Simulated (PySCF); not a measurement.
# C$_{2}$H$_{11}$AsSi$_{2}$: excited-state calculation

System: C$_{2}$H$_{11}$AsSi$_{2}$.
Method: TDDFT PBE0/def2-SVPD, vertical, gas phase, core orbitals frozen in the response (PySCF 2.14.0).

The geometry comes from this level: PBE0-D3(BJ)/def2-SVP.

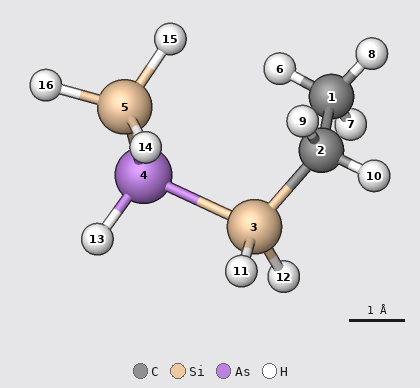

*The structure as given in the input (ball-and-stick view, seen at a tilt; atoms are numbered from 1 in the order of the input).*

Bond lengths as drawn: As–H 1.53 Å, As–Si 2.37 to 2.38 Å, C–C 1.53 Å, C–H 1.10 Å, C–Si 1.89 Å and H–Si 1.49 to 1.50 Å.

Input file:
```
{"job": {"kind": "uv", "xc": "PBE0", "basis": "def2-SVPD", "dynamic": true, "nstates": 6, "ntriplets": 0}, "charge": 0, "multiplicity": 1}
C     -2.131682     0.397334     0.283399
C     -1.396317    -0.104731    -0.954897
Si    -0.336780    -1.640644    -0.664823
As     1.064286    -1.256360     1.218207
Si     2.125241     0.588166     0.183487
H     -1.430150     0.686392     1.082781
H     -2.798254    -0.373395     0.701961
H     -2.749514     1.280545     0.057902
H     -0.741624     0.684356    -1.365028
H     -2.108765    -0.348484    -1.762601
H      0.469262    -1.962316    -1.884001
H     -1.202897    -2.820378    -0.346778
H      2.128404    -2.233394     0.726102
H      2.369350     0.392978    -1.280281
H      1.240572     1.780625     0.360231
H      3.429047     0.853852     0.862938
```

The first line tells a small driver script what to run in PySCF; the rest is the geometry in Å.

Hardware: 1 CPU thread, shared host.

Log:
```
coarse grid: 57712 points
cycle   1  E = -2896.5555100202  dE = -8.247e-01  |g| = 3.356e-01  |ddm| = 4.655e+00
cycle   2  E = -2896.5494853411  dE =  6.025e-03  |g| = 3.533e-01  |ddm| = 8.970e-01
cycle   3  E = -2896.5827171141  dE = -3.323e-02  |g| = 5.074e-02  |ddm| = 4.499e-01
cycle   4  E = -2896.5833409511  dE = -6.238e-04  |g| = 1.109e-02  |ddm| = 8.597e-02
cycle   5  E = -2896.5833652524  dE = -2.430e-05  |g| = 4.051e-03  |ddm| = 2.383e-02
cycle   6  E = -2896.5833708323  dE = -5.580e-06  |g| = 8.085e-04  |ddm| = 8.172e-03
final grid: 118440 points
cycle   7  E = -2896.5833130600  dE = -1.786e-07  |g| = 8.969e-04  |ddm| = 9.083e-03
cycle   8  E = -2896.5833129681  dE =  9.184e-08  |g| = 1.060e-03  |ddm| = 3.292e-03
cycle   9  E = -2896.5833132444  dE = -2.763e-07  |g| = 5.926e-05  |ddm| = 1.752e-03
cycle  10  E = -2896.5833132455  dE = -1.128e-09  |g| = 1.289e-05  |ddm| = 1.196e-04
cycle  11  E = -2896.5833132455  dE = -4.502e-11  |g| = 5.537e-06  |ddm| = 2.813e-05
```

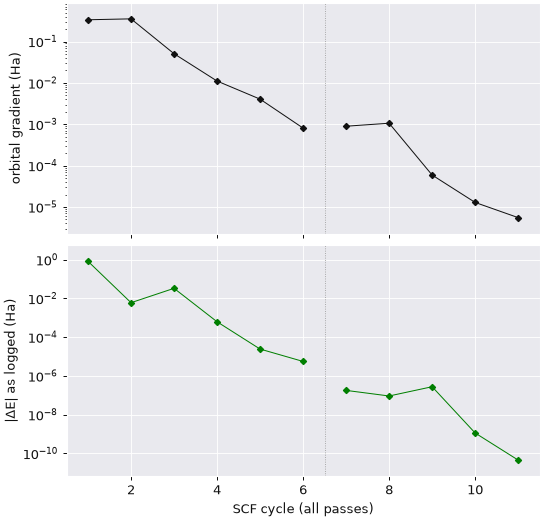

*Convergence of the self-consistent field: orbital gradient and size of the energy change against the SCF cycle. The dotted line marks the change from a coarse to the final integration grid.*

The first 6 cycles use a coarse grid, the final grid takes over at cycle 7, and the field converges after 11 cycles in all.

```
converged SCF energy = -2896.5833132455

Static polarisability (au): isotropic 116.849, principal 104.453 115.019 131.075

Singlet excitations
state   eV       nm        f      main configurations
  1   5.9020    210.1   0.01912   H->L 0.93
  2   6.0747    204.1   0.06136   H->L+1 0.83, H->L+2 0.13
  3   6.2589    198.1   0.04106   H->L+2 0.75, H->L+1 0.10, H-1->L 0.10
  4   6.6022    187.8   0.03935   H->L+3 0.85
  5   6.7128    184.7   0.00468   H->L+4 0.80, H-1->L 0.14
  6   6.8725    180.4   0.03559   H-1->L 0.46, H-1->L+1 0.28, H->L+4 0.09
```

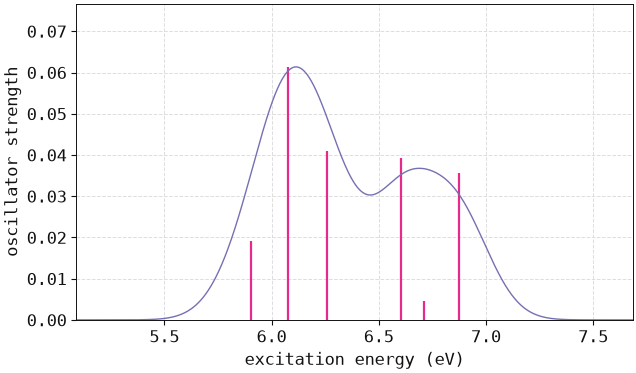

*Computed excitations as sticks (degenerate states added up, dark ones marked on the axis), with a Gaussian envelope of 0.35 eV full width at half maximum, scaled to the tallest.*

Of the 6 states the lowest lies at 5.90 eV (f = 0.019); the strongest line is at 6.07 eV, or 204 nm (f = 0.061).

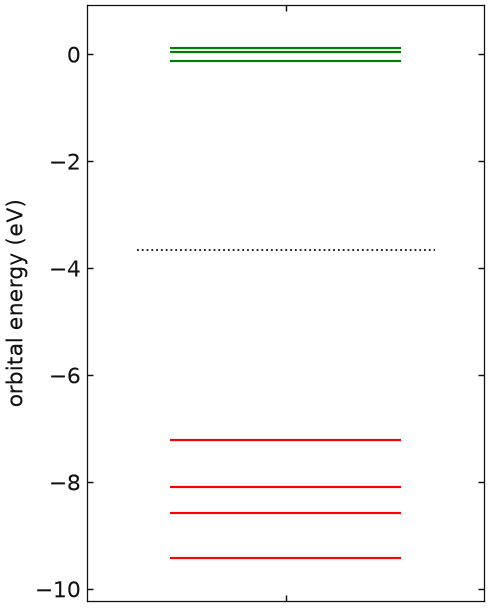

*Orbital energies near the frontier; the dotted line parts filled from empty levels, and levels within 0.02 eV of each other stand side by side.*

Highest filled −7.20 eV, lowest empty −0.12 eV, 7.08 eV apart.

Summary:

| quantity | value |
| --- | --- |
| outcome | converged |
| total energy | −2896.583313 hartree |
| HOMO | −7.20 eV |
| LUMO | −0.12 eV |
| dipole moment | 0.99 D |
| mean polarisability | 116.85 a.u. |
| lowest excitation | 5.90 eV |
| wall time | 49 s |
| peak memory | 1 GiB |

Spin–orbit coupling is left out, which matters for the heavy atoms.
